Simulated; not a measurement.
# What other settings do to the phonons of NiO2 monolayer (1T)

Aim: a phonon run on NiO2 monolayer (1T) at the usual settings, then tests of other inputs against it.

Method: DFT PBEsol, scalar-relativistic, plane waves, PAW.

## (1) Starting point

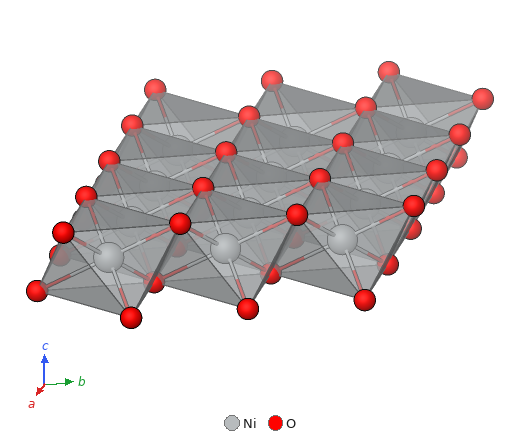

The starting structure, seen slightly off an axis (nickel light grey, oxygen red). 3×2×1 cells are drawn. Some periodic images of atoms are drawn too.

The cell holds 3 atoms: 1 Ni and 2 O. Its edges and angles: a = 2.783 Å, b = 2.783 Å, c = 28.308 Å, α = 90.0°, β = 90.0°, γ = 120.0°. Vacuum lies along c.

## (2) Linear response at the zone centre

The cell comes from relaxations at this level that are not shown. The zone centre comes first: it holds the modes that light can see, as far as symmetry allows. The response to a homogeneous field gives the Born charges and the dielectric tensor, and its change with displacement the Raman tensors.

Contents of input.yaml:

```yaml
crystal:
  lattice:
    - [2.7833739096, 0.0, 0.0]
    - [-1.3916869548, 2.410472514, 0.0]
    - [0.0, 0.0, 28.308]
  atoms:
    - { symbol: Ni, position: [0.0, 0.0, 0.3532570298] }
    - { symbol: O, position: [0.3333333333, 0.6666666667, 0.3862288871] }
    - { symbol: O, position: [0.6666666667, 0.3333333333, 0.3202851726] }
  periodic: [true, true, false]
kpoints:
  mp_grid: { grid: [12, 12, 1] }
hamiltonian:
  xc: pbesol
scf:
  occupations: { method: fixed }
output:
  eigenvalues: true
phonons:
  method: dfpt
  dielectric: true
  raman: true
```

Launch:

```bash
$ dft run input.yaml --threads 8 --pin off --max-ram 14336MiB --backend cpu --events-out ev --progress --plain --runs-dir out
```

Numbers of over 12 decimals in the logs are rounded to 6 here.

What it wrote:

```text
Warning: phonons.dielectric: true without phonons.rigid_motions: the static dielectric tensor ε⁰ will be withheld (ε∞, Z* and the rows of modes are given); for a crystal or a slab, whose only rigid motions are the translations, set phonons.rigid_motions: translations
Warning: crystal.symmetry: narrowed to the stabiliser of the run's FFT grids — unitary ops 12 → 6. A phonons.method: dfpt run fills in the rows of the dynamical matrix that it does not solve by its symmetry operations, which is exact only for operations that map its FFT grids onto themselves: filled in by any other, the frequencies could depend on the order in which like atoms are typed, or, by more than the grids' own error, on where the crystal sits among the grids' points. Excluded: 6 operations. The run can therefore solve more perturbations, solve them on more k-points, or both, and cost more. [rest of the remark cut]
Engine: dft, aarch64-unknown-linux-gnu
Pseudopotentials: kind: paw
Pseudopotential: Ni, paw, valence charge 18, recommended cutoff 420 eV (normal), Ni.paw
Pseudopotential: O, paw, valence charge 6, recommended cutoff 420 eV (normal), O.paw
Functional definition: PBEsol
  exchange = pbesol_x
  correlation = pbesol_c
Crystal: 3 atoms, lattice volume = 189.925 Å³
Basis set: ecut = 420 eV, 3755 PW (Γ), exchange–correlation on 40×40×384 points (8 copies of the dense FFT grid, shifted against one another)
Bands: 19, of which v1, the nominal top of the filled ones, is band 15 counted from 1 (14 counted from 0)
Symmetry: 12 space group operations
k-points: 43 of 144 (irreducible under 2 space group operations, time reversal used)
Non-local potential: Ni, projectors of the file, l = 0: 3, l = 1: 2, l = 2: 3, l = 3: 1
Non-local potential: O, projectors of the file, l = 0: 2, l = 1: 2, l = 2: 1
PAW form: soft (Blöchl's): semilocal exchange-correlation on the pseudo side does not see the compensation charge
PAW frozen core: Ni, regenerated for the run's functional, and the local potential with it (the file was generated under x = pbe(κ = 0.804, μ = 0.219515), c = pbe(β = 0.066725))
PAW frozen core: O, regenerated for the run's functional, and the local potential with it (the file was generated under x = pbe(κ = 0.804, μ = 0.219515), c = pbe(β = 0.066725))
PAW one-centre angular grid: Ni, 590 points (default); XC on 64 Gauss nodes
PAW one-centre angular grid: O, 110 points (default); XC on 64 Gauss nodes
Initial density: superposition of atomic densities (neutral atoms: chi_scale 0, normalization atom), corrected by the library's trained network
Initial wavefunctions: pseudopotential atomic-orbital guess
Functional: x = pbesol(κ = 0.804, μ = 0.123457), c = pbesol(β = 0.046)
SCF iter   1: F=—  HF=-6923.851616 eV  |F-HF|=—  |Δ(HF+E_count)|=         —  Δρ=6.42e-3  dr2=3.99e-2  ethr=1.77e-3  ⟨swp⟩=6.4  Hψ=4409  notcnv=0  defer=86
preconditioner: auto → Resta (q_TF=auto, 2.006 Å⁻¹)  ε∞=2.1  [insulator: Δε(μ)=1.349 eV  Ē_g=12.058 eV  n_scr=18 (ndim 8)  ℏωp=12.6 eV  f_vac=0.832  ε∞_Penn≈2.1  vacuum switching on, ρ_ref=1.1e-2 e/Å³]
SCF iter   2: F=—  HF=-6923.836495 eV  |F-HF|=—  |Δ(HF+E_count)|=   1.51e-2  Δρ=1.32e-3  dr2=9.06e-4  ethr=1.33e-4  ⟨swp⟩=3.2  Hψ=2207  notcnv=0  defer=86
SCF iter   3: F=—  HF=-6923.836920 eV  |F-HF|=—  |Δ(HF+E_count)|=   4.25e-4  Δρ=9.97e-4  dr2=1.31e-3  ethr=3.02e-6  ⟨swp⟩=3.6  Hψ=1987  notcnv=0  defer=86
SCF iter   4: F=—  HF=-6923.837083 eV  |F-HF|=—  |Δ(HF+E_count)|=   1.63e-4  Δρ=1.46e-3  dr2=2.73e-3  ethr=3.02e-6  ⟨swp⟩=3.0  Hψ=1817  notcnv=0  defer=86
SCF iter   5: F=—  HF=-6923.836850 eV  |F-HF|=—  |Δ(HF+E_count)|=   2.33e-4  Δρ=1.10e-4  dr2=7.80e-6  ethr=3.02e-6  ⟨swp⟩=3.1  Hψ=1350  notcnv=0  defer=86
SCF iter   6: F=—  HF=-6923.836865 eV  |F-HF|=—  |Δ(HF+E_count)|=   1.52e-5  Δρ=9.97e-5  dr2=1.09e-5  ethr=2.60e-8  ⟨swp⟩=3.2  Hψ=1907  notcnv=0  defer=86
SCF iter   7: F=—  HF=-6923.836864 eV  |F-HF|=—  |Δ(HF+E_count)|=   1.13e-6  Δρ=1.54e-5  dr2=1.44e-7  ethr=2.60e-8  ⟨swp⟩=3.0  Hψ=1548  notcnv=0  defer=86
SCF iter   8: F=—  HF=-6923.836935 eV  |F-HF|=—  |Δ(HF+E_count)|=   7.17e-5  Δρ=1.89e-6  dr2=5.06e-9  ethr=4.81e-10  ⟨swp⟩=3.4  Hψ=1891  notcnv=0  defer=86
SCF iter   9: F=—  HF=-6923.836935 eV  |F-HF|=—  |Δ(HF+E_count)|=  5.01e-10  Δρ=1.23e-6  dr2=1.19e-9  ethr=1.69e-11  ⟨swp⟩=3.6  Hψ=1857  notcnv=0  defer=86
SCF iter  10: F=-6923.836935 eV  HF=-6923.836935 eV  |F-HF|=3.64e-11  |Δ(HF+E_count)|=  1.69e-10  Δρ=8.67e-8  dr2=1.89e-11  ethr=1.00e-12  ⟨swp⟩=21.5  Hψ=9400  notcnv=0
SCF 1 converged in 10 iterations: F = -6923.836935 eV  dr2 = 1.89e-11
  greatest PAW one-centre occupation: 1.000 electrons in one spin orbital (limit 2), on the Ni atom at site 0 (counted from 0), in its partial waves of l = 0
DFPT response loops at Γ: preconditioner auto → none (the input reference at scf.mixing.eps_inf says where Resta's filter doesn't serve); β = 0.50; Broyden in place of MSR1
── the response to a field inside a basis, on 18×18×2 k-points: an SCF that follows is theirs, and a resumed run solves both again ──
Bands: 16, of which v1, the nominal top of the filled ones, is band 15 counted from 1 (14 counted from 0)
k-points: 171 of 648 (irreducible under 2 space group operations, time reversal used)
Initial density: handed on by an earlier stage of this run
Initial wavefunctions: pseudopotential atomic-orbital guess (no wavefunctions were taken with the density)
Eigensolver: Dense (171 Hₖ)
SCF iter   1: F=—  HF=-6923.832561 eV  |F-HF|=—  |Δ(HF+E_count)|=         —  Δρ=2.50e-4  dr2=2.09e-5  ethr=1.00e-1
preconditioner: auto → Resta (q_TF=auto, 2.006 Å⁻¹)  ε∞=4.0  [insulator: Δε(μ)=1.297 eV  Ē_g=7.322 eV  n_scr=18 (ndim 8)  ℏωp=12.6 eV  f_vac=0.832  ε∞_Penn≈4.0  vacuum switching on, ρ_ref=3.9e-3 e/Å³]
SCF iter   2: F=—  HF=-6923.832568 eV  |F-HF|=—  |Δ(HF+E_count)|=   7.14e-6  Δρ=2.23e-4  dr2=6.10e-5  ethr=6.97e-8
SCF iter   3: F=—  HF=-6923.832583 eV  |F-HF|=—  |Δ(HF+E_count)|=   1.51e-5  Δρ=3.45e-4  dr2=1.54e-4  ethr=6.97e-8  recentre
SCF iter   4: F=—  HF=-6923.832565 eV  |F-HF|=—  |Δ(HF+E_count)|=   1.77e-5  Δρ=2.07e-5  dr2=3.48e-7  ethr=6.97e-8
SCF iter   5: F=—  HF=-6923.832566 eV  |F-HF|=—  |Δ(HF+E_count)|=   1.22e-7  Δρ=1.13e-5  dr2=1.97e-7  ethr=1.16e-9
SCF iter   6: F=—  HF=-6923.832566 eV  |F-HF|=—  |Δ(HF+E_count)|=   2.36e-8  Δρ=1.24e-6  dr2=3.09e-9  ethr=6.56e-10
SCF iter   7: F=—  HF=-6923.832566 eV  |F-HF|=—  |Δ(HF+E_count)|=   1.71e-8  Δρ=1.06e-6  dr2=1.58e-9  ethr=1.03e-11
SCF iter   8: F=—  HF=-6923.832566 eV  |F-HF|=—  |Δ(HF+E_count)|=   6.46e-9  Δρ=3.13e-7  dr2=1.37e-10  ethr=5.27e-12
SCF iter   9: F=-6923.832566 eV  HF=-6923.832566 eV  |F-HF|=4.27e-11  |Δ(HF+E_count)|=  5.09e-11  Δρ=6.23e-8  dr2=5.74e-12  ethr=1.00e-12
SCF 1 converged in 9 iterations: F = -6923.832566 eV  dr2 = 5.74e-12
  greatest PAW one-centre occupation: 1.000 electrons in one spin orbital (limit 2), on the Ni atom at site 0 (counted from 0), in its partial waves of l = 1
DFPT response loops at Γ: mixed as the last ones told, above
DFPT response loops at Γ: mixed as the last ones told, above
SCF converged after 10 iterations
Free energy (F): -6923.836935 eV
Harris-Foulkes:  -6923.836935 eV  (|F-HF|=3.64e-11)
Internal energy: -6923.836935 eV  (E = F + TS)
E sigma→0 (E₀):  -6923.836935 eV
Fermi energy:    -8.055402 eV
--- Per-component energies (eV) ---
  E_band       = -960.317507
  E_kinetic    = 623.845499
  E_local      = -80366.131313  (includes V_loc(G=0)·N_el)
  E_nonlocal   = 723.358638
  E_hartree    = 39463.181031
  E_xc         = -228.971010
  E_vxc        = -294.659210  (∫ρ·V_xc dr)
  E_paw        = -1887.555129  (= ΣΔE_a)
  E_vpaw       = -573.097423  (= ΣTr[D̂ρ^β])
  E_aug_tail   = 0.004805  (compensation charges beyond the density's cutoff)
  E_ewald      = 34748.162678
  E_core_change = 0.267865  (= ΣΔE_core)
  E_smearing   = -0.000000  (= −TS)
  E_closure    = -0.000000  (closes the sum)
  Σ components = -6923.836935   (vs F -6923.836935, Δ=0.00e0)
--- Band table (eV; the first three rows and the last of 43) ---
  k-point 0: bands = [... 11 lower, -9.3875, -9.0480, -9.0480, -8.1283, -5.5977, -5.5977, -0.6932, -0.2673]
  k-point 1: bands = [... 11 lower, -9.2465, -9.1438, -8.8957, -8.0673, -5.8401, -5.6547, -0.4659, -0.0954]
  k-point 2: bands = [... 11 lower, -9.3403, -8.8428, -8.7123, -8.0755, -6.3900, -5.7718, 0.1521, 0.4118]
  k-point 42: bands = [... 11 lower, -10.1459, -9.4896, -9.0554, -8.3597, -6.4018, -6.3250, 4.0789, 4.1440]
--- Phonons (Γ-DFPT): 6 representative perturbations + reference, on 43 of 144 k-points (Σ response iterations 33) ---
  ASR residual: 2.060e-4 → 0.000e0 eV/Å²; symmetrization residual: 4.263e-6 eV/Å²
  The last average, over the group as it would stand without the narrowing to the FFT grids, took up to 8.417e-7 eV/Å² of the zone centre's force constants
  ASR residual per site (eV/Å²): 2.06e-4 1.01e-4 9.99e-5
  Γ frequencies (cm⁻¹): 0.00 0.00 0.00 496.92 496.92 571.89 577.99 577.99 659.19
  ε∞ (high-frequency dielectric tensor):
        3.188966    -0.000000     0.000000
        0.000000     3.188966     0.000000
        0.000000     0.000000     1.107258
  α∞ (the layer's polarisability for a field applied outside it; Å, Gaussian; ε∞ is over the cell's 28.308 Å):
        4.931038    -0.000000     0.000000
        0.000000     4.931038     0.000000
        0.000000     0.000000     0.241618
  ε⁰ (static dielectric tensor): not given — the deck does not say what the cell's rigid motions are, and on a molecule in a box or a wire the rigid rotations would enter the sum over the modes at Γ. For a crystal or a slab, whose only rigid motions are the translations, set phonons.rigid_motions: translations.
  Born effective charges Z* (e; rows j = field, columns β = displacement):
    site 0:
         3.69228   -0.00000    0.00000
         0.00000    3.69228    0.00000
         0.00000    0.00000    0.19115
    site 1:
        -1.84614    0.00000   -0.00000
        -0.00000   -1.84614   -0.00000
        -0.00000   -0.00000   -0.09558
    site 2:
        -1.84614    0.00000   -0.00000
        -0.00000   -1.84614   -0.00000
        -0.00000   -0.00000   -0.09558
  Z* charge neutrality: 1.511e-3 e pre-enforcement
  solved inside a basis spanned on kpoints, on 18×18×2 k-points: ε∞ is read to err by 9.5e-3, Z* by 2.1e-2 e (field_mesh: kpoints solves on kpoints); Z* is corrected for what the basis lacks
  Raman tensors (in the event stream and the table raman_tensors.tsv): an entry may err by 1.3e-1 Å², one of the second-order susceptibility by 1.2e-19 pm/V (basis, points and sum rule); their sum over the sites missed zero by 1.776e-15 Å² ahead of its enforcement
  optical modes at Γ without the LO–TO term, one row a degenerate level:
      ω (cm⁻¹)  modes    IR ((D/Å)²/amu)  static Raman (Å⁴/amu)  depolarisation
        496.92      2             0.0000               332.6388           0.750
        571.89      1             0.0000               100.1376           0.099
        577.99      2            30.3763                 0.0000               —
        659.19      1             0.0407                 0.0000               —
```

The job ended after 2.8 min (8 threads of Arm Neoverse V2, shared host; peak memory 2.9 GiB).

Reading the cycles: dr2 is the Hartree energy of the density residual (eV), the measure of convergence; HF is the Harris–Foulkes estimate of the energy, which meets the free energy F at convergence.

This run has no spin polarisation, although Ni can carry a moment.

Numbers from this step:

```yaml
gap_on_the_k_mesh: 1.303 eV
sum_rule_residual_before_enforcement: 2.06e-4 eV/Å²
miss_of_the_charge_sum_rule: 0.001511 e
estimated_error_of_the_dielectric_tensor: 0.009549
estimated_error_of_the_born_charges: 0.02107 e
point_group: -3m
area_per_atom: 2.236 Å²
highest_optical_mode_at_the_zone_centre_no_lo_to_term: 659.2 cm⁻¹
lowest_optical_zone_centre_mode: 496.9 cm⁻¹
largest_born_charge_third_of_the_trace: 2.525 e
```

Without the LO-TO term. Patterns of degenerate modes are one choice out of their space. The modes at Γ (shares of kinetic energy by element, %):

| mode | frequency (cm⁻¹) | symmetry | Ni % | O % |
| --- | --- | --- | --- | --- |
| 1 | 0.0 | acoustic | 65 | 35 |
| 2 | 0.0 | acoustic | 65 | 35 |
| 3 | 0.0 | acoustic | 65 | 35 |
| 4 | 496.9 | Eg | 0 | 100 |
| 5 | 496.9 | Eg | 0 | 100 |
| 6 | 571.9 | A1g | 0 | 100 |
| 7 | 578.0 | Eu | 35 | 65 |
| 8 | 578.0 | Eu | 35 | 65 |
| 9 | 659.2 | A2u | 35 | 65 |

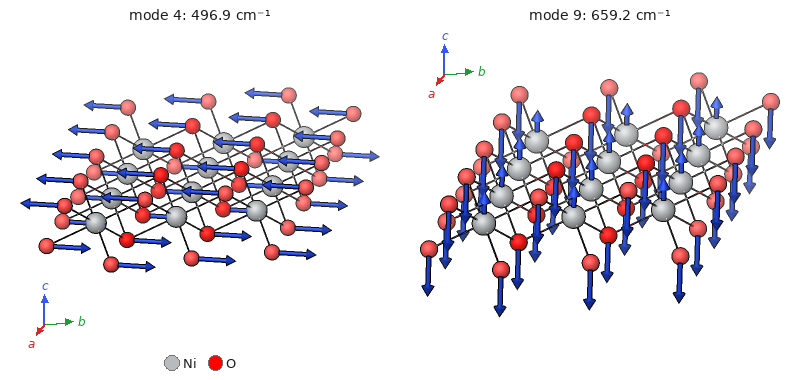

Displacement patterns of modes 4 and 9 at Γ; arrows are exaggerated. 3×2×1 cells are drawn. Some periodic images of atoms are drawn too.

Before it was imposed, the acoustic sum rule was missed by 2.1e-4 eV/Å² and the charge sum rule by 0.0015 e. Small misses are needed for a sound result but don't prove that mesh and cutoff are converged. The lowest optical mode is real, 497 cm⁻¹.

## (3) The dispersion

Stability and thermal properties need the whole zone. Linear response on a 6×6×1 q mesh gives force constants as far as a supercell of that size would, and the tensors from the zone-centre run are typed in so that the long-range dipole term is interpolated apart.

input.yaml, the sections that differ from step 2:

```yaml
phonons:
  method: dfpt
  qmesh: [6, 6, 1]
  temperatures: { t_max: 1000, t_step: 50 }
  qpath:
    path:
      - [0.0, 0.0, 0.0]
      - [0.5, 0.0, 0.0]
      - [0.33333333, 0.33333333, 0.0]
      - [0.0, 0.0, 0.0]
    npoints: 10
  isolated: true
  non_analytic_term:
    high_frequency_dielectric_tensor: [[3.189, 0.0, 0.0], [0.0, 3.189, 0.0], [0.0, 0.0, 1.1073]]
    born_effective_charges:
      - { species: Ni, tensor: [[3.6923, 0.0, 0.0], [0.0, 3.6923, 0.0], [0.0, 0.0, 0.1912]] }
      - { species: O, tensor: [[-1.8461, 0.0, 0.0], [0.0, -1.8461, 0.0], [0.0, 0.0, -0.0956]] }
      - { species: O, tensor: [[-1.8461, 0.0, 0.0], [0.0, -1.8461, 0.0], [0.0, 0.0, -0.0956]] }
    source: "zone-centre run at this cell"
# crystal, kpoints, hamiltonian, scf, output: as in step 2
```

What it wrote:

```text
Warning: phonons: the dynamical matrix that this run interpolates holds no multipole term above the dipole-dipole one, and a site of this crystal is no centre of inversion, so its interpolated transverse optical and acoustic branches and sound speeds can stay off near Gamma, and the density of states and the thermodynamics with them. What a run solves at a wave vector of phonons.qpoints, Gamma apart, where the deck admits one, is free of this, and under fd what a larger phonons.supercell samples
[...]
Crystal: 3 atoms, lattice volume = 189.925 Å³
Basis set: ecut = 420 eV, 3755 PW (Γ), exchange–correlation on 40×40×384 points (8 copies of the dense FFT grid, shifted against one another)
Bands: 19, of which v1, the nominal top of the filled ones, is band 15 counted from 1 (14 counted from 0)
Symmetry: 12 space group operations
k-points: 19 of 144 (irreducible under 6 space group operations, time reversal used)
[...]
SCF iter   1: F=—  HF=-6923.851431 eV  |F-HF|=—  |Δ(HF+E_count)|=         —  Δρ=6.42e-3  dr2=3.98e-2  ethr=1.77e-3  ⟨swp⟩=6.3  Hψ=1937  notcnv=0  defer=38
[...]
SCF iter  11: F=-6923.836935 eV  HF=-6923.836935 eV  |F-HF|=5.73e-11  |Δ(HF+E_count)|=  5.09e-11  Δρ=2.12e-8  dr2=1.00e-12  ethr=1.00e-12  ⟨swp⟩=21.7  Hψ=3533  notcnv=0
SCF 1 converged in 11 iterations: F = -6923.836935 eV  dr2 = 1.00e-12
[...]
NSCF: frozen V_eff on 19 k-points
[...]
DFPT response loops at q = (0, 0, 0) (fractional): preconditioner auto → none (the input reference at scf.mixing.eps_inf says where Resta's filter doesn't serve); β = 0.50; Broyden in place of MSR1
[...]
SCF converged after 11 iterations
Free energy (F): -6923.836935 eV
[...]
Internal energy: -6923.836935 eV  (E = F + TS)
E sigma→0 (E₀):  -6923.836935 eV
Fermi energy:    -8.055397 eV
[...]
--- Band table (eV; the first three rows and the last of 19) ---
  k-point 0: bands = [... 11 lower, -9.3875, -9.0480, -9.0480, -8.1283, -5.5977, -5.5977, -0.6932, -0.2672]
  k-point 1: bands = [... 11 lower, -9.2465, -9.1438, -8.8957, -8.0673, -5.8401, -5.6547, -0.4659, -0.0953]
  k-point 2: bands = [... 11 lower, -9.3403, -8.8428, -8.7123, -8.0755, -6.3899, -5.7717, 0.1521, 0.4118]
  k-point 18: bands = [... 11 lower, -10.8432, -9.7468, -8.6819, -8.6819, -6.3891, -6.3891, 6.5088, 6.6262]
--- Phonons (Γ-DFPT): 6 representative perturbations + reference (Σ response iterations 32) ---
  ASR residual: 4.899e-5 → 0.000e0 eV/Å²; symmetrization residual: 2.085e-6 eV/Å²
[...]
ASR residual per site (eV/Å²): 4.90e-5 2.26e-5 1.82e-5
  Γ frequencies (cm⁻¹): 0.00 0.00 0.00 496.92 496.92 571.89 577.99 577.99 659.19
--- Phonons (arbitrary-q DFPT): 7 irreducible q on the 6×6×1 mesh ---
  q = [0.0000, 0.0000, 0.0000] (star 1, of the zone-centre solve; hermiticity 1.26e-7, symmetrization 1.07e-12, taken by the last average 3.65e-8): -0.00 -0.00 0.00 496.92 496.92 571.89 577.99 577.99 659.19
  q = [0.0000, 0.1667, 0.0000] (star 6, 9 solved perturbations on 78 of 144 k-point pairs; hermiticity 1.21e-7, symmetrization 2.43e-11, taken by the last average 3.38e-8): 51.69 118.30 186.52 508.99 522.55 568.88 578.44 615.63 641.79
[...]
q = [0.1667, 0.1667, 0.0000] (star 6, 6 solved perturbations in 666 linear systems a pass and spin channel, the states on 144 of 144 k-point pairs; hermiticity 8.74e-8, symmetrization 5.70e-11, taken by the last average 3.98e-8): 125.23 216.91 303.41 531.64 531.90 552.41 587.46 593.46 622.25
[...]
sum rule: each row above includes the acoustic sum rule's correction from the zone centre's row sums; it moved no ω² by more than (0.62 cm⁻¹)²
  mesh force constants: q→R imaginary residual 1.28e-18; ASR residual 4.899e-5 → 0.000e0 eV/Å²; symmetrization residual 2.487e-14 eV/Å²
  interpolated dispersion: 31 rows × 9 modes
  density of states and harmonic sums: on the 30×30×1 q-mesh, interpolated from the force constants of a 6×6×1 supercell (with the dipole–dipole term of supplied tensors)
  largest difference from the sums on the solved wave vectors: F 2.52e-2 eV, S 3.22e-5 and C_V 6.87e-6 eV/K
  zero-point energy: 0.255626 eV/cell   skipped modes (ω ≤ 0): 3   left out of the sums: 3.70e-4 of the cell's modes: C_V's classical limit lies that fraction below 3 k_B per atom; for a crystal, a wire or a layer, F and S can be off by more, and a phonons.interpolated_qmesh denser along its periods is the remedy for the sampling
```

Elapsed: 3.2 min, on 8 threads; peak memory 1.6 GiB.

Numbers from this step:

```yaml
sum_rule_residual_before_enforcement: 4.90e-5 eV/Å²
lowest_frequency_on_the_path: 0 cm⁻¹
highest_frequency_on_the_path_or_at_a_solved_wavevector: 659.2 cm⁻¹
mean_frequency: 458.4 cm⁻¹
lowest_mode_on_the_q_mesh_acoustic_modes_at_gamma_apart: 51.69 cm⁻¹
zero_point_energy_per_atom: 85.21 meV
heat_capacity_at_300_k: 16.64 J/(mol atoms K)
vibrational_entropy_at_300_k: 13.13 J/(mol atoms K)
```

Frequencies (cm⁻¹) solved at each irreducible wavevector; negative means imaginary. Frequencies by wavevector, by row:

| q in reciprocal lattice units | star | mode 1 | mode 2 | mode 3 | mode 4 | mode 5 | mode 6 | mode 7 | mode 8 | mode 9 |
| --- | --- | --- | --- | --- | --- | --- | --- | --- | --- | --- |
| 0 0 0 | 1 | 0 | 0 | 0 | 496.9 | 496.9 | 571.9 | 578 | 578 | 659.2 |
| 0 0.1667 0 | 6 | 51.7 | 118.3 | 186.5 | 509 | 522.5 | 568.9 | 578.4 | 615.6 | 641.8 |
| 0 0.3333 0 | 6 | 164 | 234 | 348.7 | 505.1 | 523.5 | 561.2 | 564.7 | 596.1 | 634.8 |
| 0 -0.5 0 | 3 | 239.2 | 301.5 | 444.1 | 455.5 | 468.8 | 569.9 | 578.8 | 586 | 629.7 |
| 0.1667 0.1667 0 | 6 | 125.2 | 216.9 | 303.4 | 531.6 | 531.9 | 552.4 | 587.5 | 593.5 | 622.2 |
| 0.1667 0.3333 0 | 12 | 216.3 | 320.3 | 412 | 484.4 | 504.7 | 564 | 583.6 | 595.6 | 607.7 |
| 0.3333 0.3333 0 | 2 | 239.7 | 403.2 | 403.2 | 498.9 | 498.9 | 536.4 | 594.2 | 594.2 | 597.5 |

Symmetry leaves 7 wavevectors to solve. The lowest mode among them, the acoustic zeros apart, lies at q = (0, 0.167, 0) and is real, 51.7 cm⁻¹.

(Part 1 of 2 ends here.)

[Logs are printed without paths, hosts, clocks, repeated set-up lines and the standing remarks that a program may print on its own settings, such as how far it seeks lower states.]

[Hosts, paths, dates, database ids (printed as entryN), source tags and the programs' standing remarks are cut or masked in the printed files.]
